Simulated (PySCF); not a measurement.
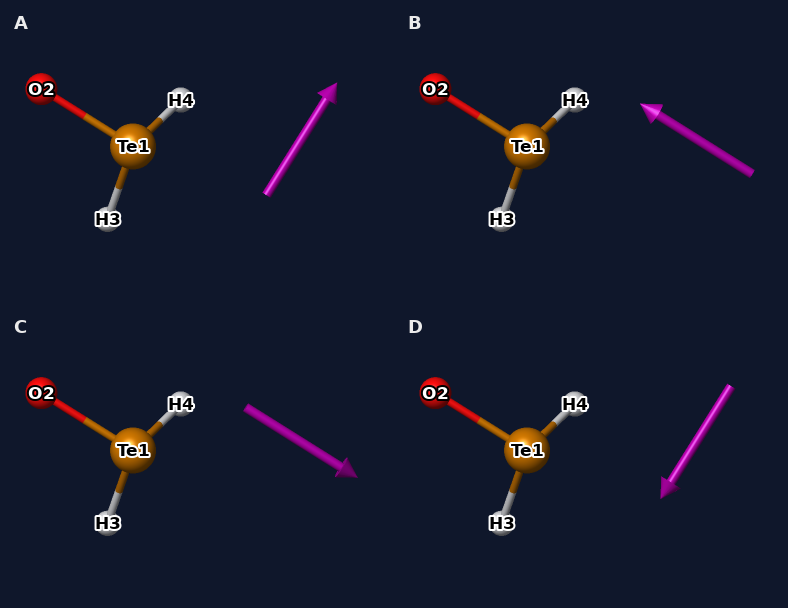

The same molecule four times, each with an arrow. The geometry was computed by an optimisation with PBE0/def2-TZVP with core potentials. Properties computed with RKS-based PBE0, Te def2-TZVP with ECP28, O def2-TZVP, H def2-TZVP; scalar-relativistic core potentials; density fitting (PySCF 2.14.0).

> Which arrow points along the dipole moment, from the negative to the positive end?

C. The dipole moment is 4.18 D; it points from the side of O2 to the side of H3, H4 (the outermost atoms at the two ends).

Cost: the PySCF run behind this (4 atoms in its input) took 16 s of wall time on 4 threads (processor not recorded).
